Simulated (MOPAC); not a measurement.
## Geometry relaxation, with input and output: C2H4FGa (part 1 of 2)

System: C2H4FGa, SMILES C=[CH][GaH][F].
Method: PM6-D3, closed shell, dispersion D3 (MOPAC 23.2.5).

The geometry comes from this level: PBE0-D4/def2-TZVP.

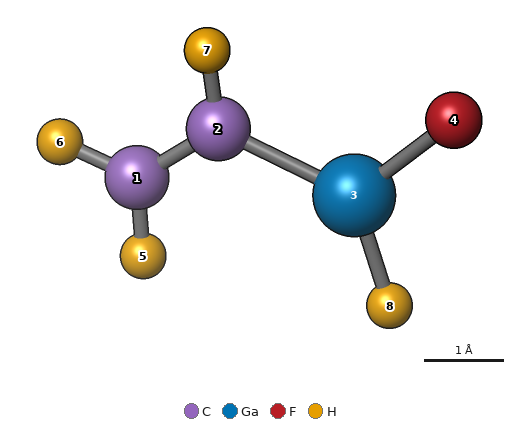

Figure 1. The input geometry (ball-and-stick view, seen at a tilt; atoms are numbered from 1 in the order of the input). Sticks mark near contacts. Bond lengths as drawn: C–C 1.33 Å, C–Ga 1.94 Å, C–H 1.09 Å, F–Ga 1.76 Å and Ga–H 1.56 Å.

### Summary

- outcome: converged
- heat of formation: −49.02 kcal/mol
- basis functions: 20
- largest force: 0.004 eV/Å
- HOMO: −11.28 eV
- LUMO: −0.79 eV
- dipole moment: 3.53 D
- hardware: 1 thread of Arm Neoverse N1, 54 GiB of memory available, shared host
- peak memory: 0.12 GiB

### Notes

MOPAC's energies along a path are heats of formation.

### The input (run.mop)
```
GNORM=0.2 CYCLES=200 PM6-D3 AUX(PRECISION=9) THREADS=1
job C2H4FGa
C=[CH][GaH][F]
C     -0.837100 1     1.175400 1     0.060900 1
C      0.342600 1     0.569500 1    -0.065000 1
Ga     0.481700 1    -1.360200 1    -0.007600 1
F      2.110500 1    -2.006100 1    -0.199600 1
H     -1.762100 1     0.620500 1     0.200100 1
H     -0.941100 1     2.257800 1     0.031600 1
H      1.232300 1     1.179600 1    -0.202300 1
H     -0.626900 1    -2.436700 1     0.182000 1
```

Run as:
```bash
mopac run.mop
```

### The program's output
```
MOPAC v23.2.5
PM6-D3 CALCULATION RESULTS

 *  PM6-D3     - CORRECT DISPERSION USING D3 METHOD
 *  THREADS=1  - MULTI-THREADING NOT USED
 *  CYCLES=    - DO A MAXIMUM OF 200 STEPS
 *  GNORM      - EXIT WHEN GRADIENT NORM DROPS BELOW 0.200
 *  AUX        - OUTPUT AUXILIARY INFORMATION
GNORM=0.2 CYCLES=200 PM6-D3 AUX(PRECISION=9) THREADS=1
 job C2H4FGa
 C=[CH][GaH][F]
   ATOM   CHEMICAL          X               Y               Z
  NUMBER   SYMBOL      (ANGSTROMS)     (ANGSTROMS)     (ANGSTROMS)

     1       C         -0.83710000  *   1.17540000  *   0.06090000  *
     2       C          0.34260000  *   0.56950000  *  -0.06500000  *
     3      Ga          0.48170000  *  -1.36020000  *  -0.00760000  *
     4       F          2.11050000  *  -2.00610000  *  -0.19960000  *
     5       H         -1.76210000  *   0.62050000  *   0.20010000  *
     6       H         -0.94110000  *   2.25780000  *   0.03160000  *
     7       H          1.23230000  *   1.17960000  *  -0.20230000  *
     8       H         -0.62690000  *  -2.43670000  *   0.18200000  *

          CARTESIAN COORDINATES

    NO.       ATOM           X           Y           Z

     1         C         -0.8371      1.1754      0.0609
     2         C          0.3426      0.5695     -0.0650
     3        Ga          0.4817     -1.3602     -0.0076
     4         F          2.1105     -2.0061     -0.1996
     5         H         -1.7621      0.6205      0.2001
     6         H         -0.9411      2.2578      0.0316
     7         H          1.2323      1.1796     -0.2023
     8         H         -0.6269     -2.4367      0.1820

           Empirical Formula: C2 H4 Ga F  =     8 atoms

      MOLECULAR POINT GROUP   :   Cs

      RHF CALCULATION, NO. OF DOUBLY OCCUPIED LEVELS = 11

          Geometry optimization using EF

          DIAGONAL MATRIX USED AS START HESSIAN
```

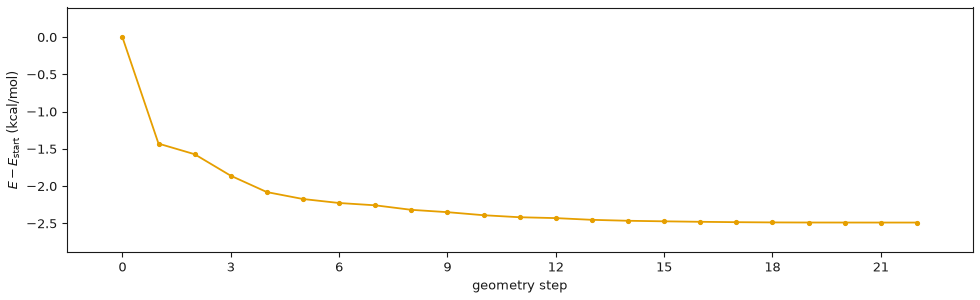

Figure 2. Progress of the relaxation, step by step (steps are counted from 0).

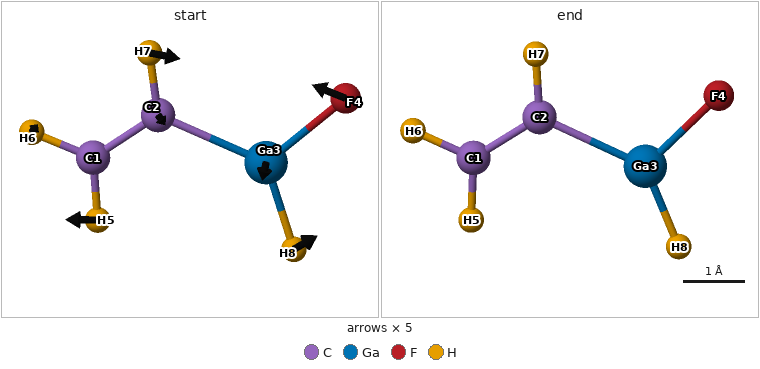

Figure 3. Before (left) and after (right) the relaxation, at one scale (ball-and-stick view, seen at a tilt). The black arrows give the displacements, magnified 5 times. The energy falls by 2.49 kcal/mol in 22 geometry steps. The largest force component goes from 1.2 to 0.0035 eV/Å. F4 moves most after the best rigid fit: 0.12 Å. Largest moves by element: F 0.12 Å, H 0.11 Å, Ga 0.06 Å, C 0.04 Å. Distances before and after: Ga3–H8 1.557 → 1.478 Å, C2–Ga3 1.936 → 1.913 Å, C2–H7 1.087 → 1.098 Å. Among the angles that change: C2–Ga3–H8 129.9° → 135.9°, C2–Ga3–F4 115.4° → 109.4°, C2–C1–H5 122.2° → 126.8°. (Atoms are counted from 1 in the order of the input.)

```
 CYCLE:     1 TIME:   0.008 TIME LEFT:  2.00D  GRAD.:    48.482 HEAT: -46.52784
 CYCLE:     2 TIME:   0.004 TIME LEFT:  2.00D  GRAD.:    57.550 HEAT: -47.95649
 CYCLE:     3 TIME:   0.004 TIME LEFT:  2.00D  GRAD.:    32.543 HEAT: -48.09886
 CYCLE:     4 TIME:   0.004 TIME LEFT:  2.00D  GRAD.:    17.915 HEAT: -48.38738
 CYCLE:     5 TIME:   0.000 TIME LEFT:  2.00D  GRAD.:     9.050 HEAT: -48.60693
 CYCLE:     6 TIME:   0.004 TIME LEFT:  2.00D  GRAD.:    16.104 HEAT: -48.69992
 CYCLE:     7 TIME:   0.000 TIME LEFT:  2.00D  GRAD.:     5.115 HEAT: -48.75340
 CYCLE:     8 TIME:   0.004 TIME LEFT:  2.00D  GRAD.:     4.702 HEAT: -48.78443
 CYCLE:     9 TIME:   0.000 TIME LEFT:  2.00D  GRAD.:     6.548 HEAT: -48.84505
 CYCLE:    10 TIME:   0.000 TIME LEFT:  2.00D  GRAD.:     6.269 HEAT: -48.87647
 CYCLE:    11 TIME:   0.004 TIME LEFT:  2.00D  GRAD.:     4.810 HEAT: -48.91735
 CYCLE:    12 TIME:   0.000 TIME LEFT:  2.00D  GRAD.:     3.077 HEAT: -48.94456
 CYCLE:    13 TIME:   0.004 TIME LEFT:  2.00D  GRAD.:     3.458 HEAT: -48.95616
 CYCLE:    14 TIME:   0.000 TIME LEFT:  2.00D  GRAD.:     3.395 HEAT: -48.97921
 CYCLE:    15 TIME:   0.004 TIME LEFT:  2.00D  GRAD.:     2.655 HEAT: -48.99198
 CYCLE:    16 TIME:   0.004 TIME LEFT:  2.00D  GRAD.:     1.712 HEAT: -48.99937
 CYCLE:    17 TIME:   0.000 TIME LEFT:  2.00D  GRAD.:     1.646 HEAT: -49.00575
 CYCLE:    18 TIME:   0.004 TIME LEFT:  2.00D  GRAD.:     1.653 HEAT: -49.01081
 CYCLE:    19 TIME:   0.004 TIME LEFT:  2.00D  GRAD.:     1.123 HEAT: -49.01401
 CYCLE:    20 TIME:   0.000 TIME LEFT:  2.00D  GRAD.:     0.565 HEAT: -49.01531
 CYCLE:    21 TIME:   0.000 TIME LEFT:  2.00D  GRAD.:     0.352 HEAT: -49.01566
 CYCLE:    22 TIME:   0.004 TIME LEFT:  2.00D  GRAD.:     0.208 HEAT: -49.01586
 CYCLE:    23 TIME:   0.000 TIME LEFT:  2.00D  GRAD.:     0.132 HEAT: -49.01592

     GRADIENT =  0.13235 IS LESS THAN CUTOFF =  0.20000

 -------------------------------------------------------------------------------
 GNORM=0.2 CYCLES=200 PM6-D3 AUX(PRECISION=9) THREADS=1
 job C2H4FGa
 C=[CH][GaH][F]

     GEOMETRY OPTIMISED USING EIGENVECTOR FOLLOWING (EF).
     SCF FIELD WAS ACHIEVED

                              PM6-D3 CALCULATION

          FINAL HEAT OF FORMATION =        -49.01592 KCAL/MOL =    -205.08261 KJ/MOL

          COSMO AREA              =        111.70 SQUARE ANGSTROMS
          COSMO VOLUME            =         95.54 CUBIC ANGSTROMS

          GRADIENT NORM           =          0.13235          =       0.04679 PER ATOM
          IONIZATION POTENTIAL    =         11.274626 EV
          HOMO LUMO ENERGIES (EV) =        -11.275 -0.791
          NO. OF FILLED LEVELS    =         11
          MOLECULAR WEIGHT        =        116.7870         POINT GROUP:  Cs

          MOLECULAR DIMENSIONS (Angstroms)

            Atom       Atom       Distance
            H     6    F     4     5.11992
            H     8    H     7     3.58686
            H     5    H     7     0.01242

          SCF CALCULATIONS        =         27

          WALL-CLOCK TIME         =      0.062 SECONDS
          COMPUTATION TIME        =      0.061 SECONDS

   ATOM   CHEMICAL          X               Y               Z
  NUMBER   SYMBOL      (ANGSTROMS)     (ANGSTROMS)     (ANGSTROMS)

     1       C         -0.80780864  *   1.16540642  *   0.05712905  *
     2       C          0.35108553  *   0.52543363  *  -0.06391687  *
     3      Ga          0.43929677  *  -1.38407637  *  -0.00067905  *
     4       F          2.11433226  *  -1.90145452  *  -0.20529830  *
     5       H         -1.78522752  *   0.71839054  *   0.19824960  *
     6       H         -0.87171959  *   2.25129724  *   0.02206036  *
     7       H          1.29478494  *   1.06926390  *  -0.20464099  *
     8       H         -0.52997650  *  -2.48685858  *   0.17218117  *

                             CARTESIAN COORDINATES

   1    C       -0.807808644     1.165406419     0.057129052
   2    C        0.351085531     0.525433633    -0.063916870
   3   Ga        0.439296766    -1.384076368    -0.000679051
   4    F        2.114332257    -1.901454524    -0.205298300
   5    H       -1.785227525     0.718390536     0.198249598
   6    H       -0.871719588     2.251297241     0.022060359
   7    H        1.294784939     1.069263901    -0.204640990
   8    H       -0.529976503    -2.486858583     0.172181172

           Empirical Formula: C2 H4 Ga F  =     8 atoms

      MOLECULAR POINT GROUP   :   Cs

                  EIGENVALUES
 -38.74749 -27.28676 -20.84035 -18.39563 -15.88300 -15.13933 -14.46008 -14.06546
 -13.05051 -11.45471 -11.27463  -0.79076   0.99858   1.16234   2.39043   4.21955
   5.11172   5.31738   5.72183   5.98868

              NET ATOMIC CHARGES AND DIPOLE CONTRIBUTIONS

  ATOM NO.   TYPE          CHARGE      No. of ELECS.   s-Pop       p-Pop
    1          C          -0.250250        4.2503     1.12258     3.12767
    2          C          -0.211243        4.2112     1.12263     3.08862
    3         Ga           0.229511        2.7705     1.27140     1.49909
    4          F          -0.368913        7.3689     1.96520     5.40371
    5          H           0.149258        0.8507     0.85074
    6          H           0.150564        0.8494     0.84944
    7          H           0.167769        0.8322     0.83223
    8          H           0.133305        0.8667     0.86669
 DIPOLE           X         Y         Z       TOTAL
 POINT-CHG.    -3.854     1.322     0.463     4.100
 HYBRID         0.640     0.079    -0.090     0.651
 SUM           -3.214     1.401     0.373     3.526

          ATOMIC ORBITAL ELECTRON POPULATIONS

     Atom    s        px        py        pz
    1  C   1.12258   1.05738   1.11623   0.95407
    2  C   1.12263   1.05522   1.03676   0.99664
    3 Ga   1.27140   0.57958   0.79540   0.12411
    4  F   1.96520   1.52747   1.94231   1.93392
    5  H   0.85074
    6  H   0.84944
    7  H   0.83223
    8  H   0.86669

 *                    *
 * JOB ENDED NORMALLY *
 *                    *

 TOTAL JOB TIME:             0.07 SECONDS

 == MOPAC DONE ==
```

### Trajectory as extended XYZ (Å, eV, eV/Å), 23 frames, from step=0 to step=22
```
8
Properties=species:S:1:pos:R:3:forces:R:3 step=0 energy=-2.01764
C    -0.8371    1.1754    0.0609    0.0506  -0.5717   0.0173
C     0.3426    0.5695   -0.0650   -0.0008  -0.1593   0.0031
Ga    0.4817   -1.3602   -0.0076   -1.1813  -0.4777   0.1755
F     2.1105   -2.0061   -0.1996   -0.0413   0.1289   0.0007
H    -1.7621    0.6205    0.2001   -0.1828   0.3574   0.0093
H    -0.9411    2.2578    0.0316   -0.1009  -0.1139   0.0171
H     1.2323    1.1796   -0.2023    0.3838  -0.0945  -0.0442
H    -0.6269   -2.4367    0.1820    1.0727   0.9309  -0.1788
8
Properties=species:S:1:pos:R:3:forces:R:3 step=1 energy=-2.07959
C    -0.8293    1.1566    0.0592   -1.3079   0.8579   0.1506
C     0.3491    0.5690   -0.0673    1.3891  -1.0370  -0.1129
Ga    0.4684   -1.3661   -0.0002    0.0427   0.3341  -0.0987
F     2.1166   -1.9930   -0.2042   -0.3647   0.2068   0.0614
H    -1.7645    0.6394    0.1994   -0.2781   0.1108   0.0306
H    -0.9414    2.2548    0.0329   -0.0125  -0.4230   0.0034
H     1.2431    1.1771   -0.2075    0.2940  -0.1339  -0.0298
H    -0.6006   -2.3916    0.1589    0.2373   0.0843  -0.0046
8
Properties=species:S:1:pos:R:3:forces:R:3 step=2 energy=-2.08576
C    -0.8365    1.1606    0.0604    0.8561  -0.3115  -0.0855
C     0.3579    0.5609   -0.0685   -0.7417   0.1506   0.1148
Ga    0.4677   -1.3655   -0.0003    0.1093   0.2965  -0.0993
F     2.1155   -1.9909   -0.2038   -0.3286   0.1962   0.0540
H    -1.7664    0.6411    0.1998   -0.3163   0.0732   0.0394
H    -0.9416    2.2513    0.0329   -0.0161  -0.2773   0.0003
H     1.2460    1.1758   -0.2080    0.2870  -0.1378  -0.0305
H    -0.5961   -2.3882    0.1583    0.1502   0.0100   0.0068
8
Properties=species:S:1:pos:R:3:forces:R:3 step=3 energy=-2.09828
C    -0.8313    1.1580    0.0599    0.3628  -0.3197  -0.0154
C     0.3550    0.5553   -0.0671   -0.2717   0.2492   0.0346
Ga    0.4690   -1.3626   -0.0014   -0.0452   0.1773  -0.0610
F     2.1105   -1.9880   -0.2025   -0.1592   0.1385   0.0304
H    -1.7713    0.6431    0.2016   -0.1727   0.1125   0.0179
H    -0.9419    2.2431    0.0329    0.0022  -0.1415  -0.0076
H     1.2509    1.1719   -0.2098    0.1503  -0.2152  -0.0047
H    -0.5924   -2.3867    0.1589    0.1335  -0.0010   0.0058
8
Properties=species:S:1:pos:R:3:forces:R:3 step=4 energy=-2.10780
C    -0.8267    1.1482    0.0617   -0.1243   0.0486  -0.0012
C     0.3560    0.5561   -0.0685    0.0905  -0.0600   0.0159
Ga    0.4687   -1.3592   -0.0027   -0.1302   0.1564  -0.0383
F     2.1051   -1.9842   -0.2005   -0.0027   0.0827   0.0086
H    -1.7772    0.6492    0.2029   -0.0885   0.0507   0.0179
H    -0.9415    2.2339    0.0320    0.0143  -0.1163   0.0025
H     1.2572    1.1603   -0.2106    0.1670  -0.1199  -0.0162
H    -0.5861   -2.3851    0.1596    0.0740  -0.0422   0.0107
```
